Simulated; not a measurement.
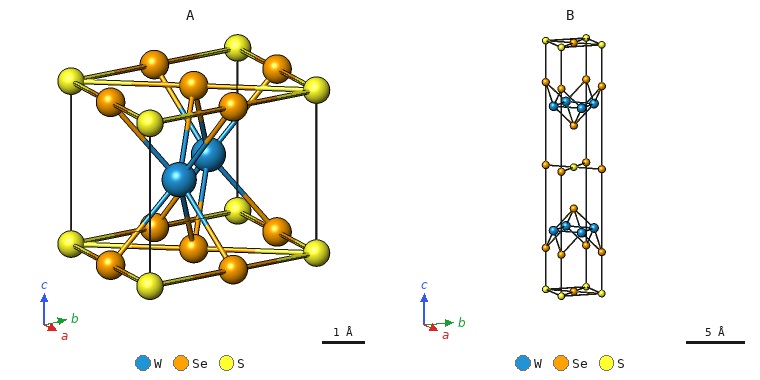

Two structures of W$_{2}$Se$_{3}$S, each relaxed to rest (conventional cells in solid outline, small ones repeated, not to one scale). Method: DFT PBE, scalar-relativistic, plane waves, PAW, without spin polarisation.

> What structure does each panel show?

A: 6 atoms a cell on a primitive hexagonal lattice, P6/mmm. B: 12 atoms a cell on a body-centred tetragonal lattice, I4/mmm.

> Which form lies lower?

B is lower, by 1027 meV/atom at this level of theory (energies at zero smearing). Volumes: A 20.3, B 25.4 Å³/atom.

One or both may be structure types tried for this composition rather than known phases.

Cost: of two timed runs behind this, the shorter needed 41 s of wall time and the longer 2.9 min, on one thread of Intel Xeon 6975P-C (Granite Rapids). Shared hosts; development build.
